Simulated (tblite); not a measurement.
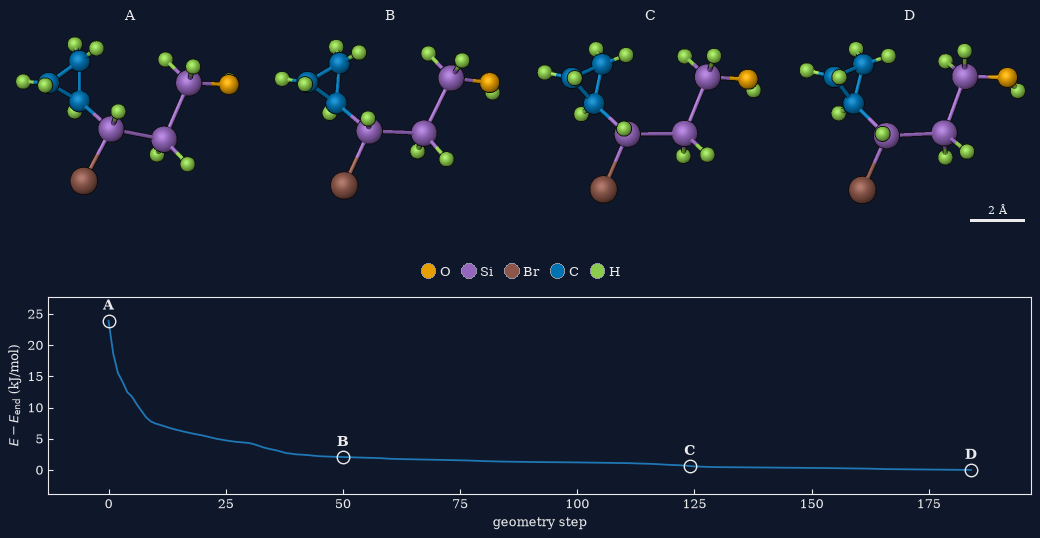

Frames of a relaxation of C3H11BrOSi3, marked on the history of the run. Style: ball-and-stick. Shown at a tilt.

Computed with GFN2-xTB geometry optimisation, gas phase in tblite. 

What happens along the run?

Answer. The energy falls by 23.9 kJ/mol in 184 geometry steps. The largest move after the best rigid fit is that of an H atom, 1.02 Å. Largest moves by element: H 1.02 Å, Br 1.01 Å, C 0.42 Å, Si 0.36 Å, O 0.33 Å. Among the contacts that change: O–Si 1.671 → 1.624 Å, H–Si 1.494 → 1.459 Å, Br–Si 2.227 → 2.249 Å, Si–Si 2.304 → 2.321 Å. Bond angles that change, for instance: Si–Si–Si 103.3° → 115.9°, O–Si–H 108.5° → 99.9°, Si–O–H 115.9° → 123.7°. Among other motions, torsion angles change about C–Si by about 45°, O–Si by about 35°, Si–Si by about 30°. The run took 3.7 s on 1 thread of Arm Neoverse N1, on a shared host. From step 0 to 50: H atoms move most (0.47 Å), energy −21.9 kJ/mol. From step 50 to 124: the Br atom moves most (0.53 Å), energy −1.44 kJ/mol. From step 124 to 184: an H atom moves most (0.45 Å), energy −0.62 kJ/mol.

```csv
step,"E − E(0), kJ/mol"
0,0.00
1,-5.27
2,-8.38
3,-9.79
4,-11.45
5,-12.17
6,-13.38
7,-14.44
8,-15.47
9,-16.13
10,-16.48
19,-18.23
28,-19.45
37,-21.03
47,-21.77
56,-21.97
65,-22.22
74,-22.34
83,-22.55
92,-22.65
102,-22.73
111,-22.82
120,-23.11
129,-23.45
138,-23.51
147,-23.56
157,-23.65
166,-23.78
175,-23.86
184,-23.91
```
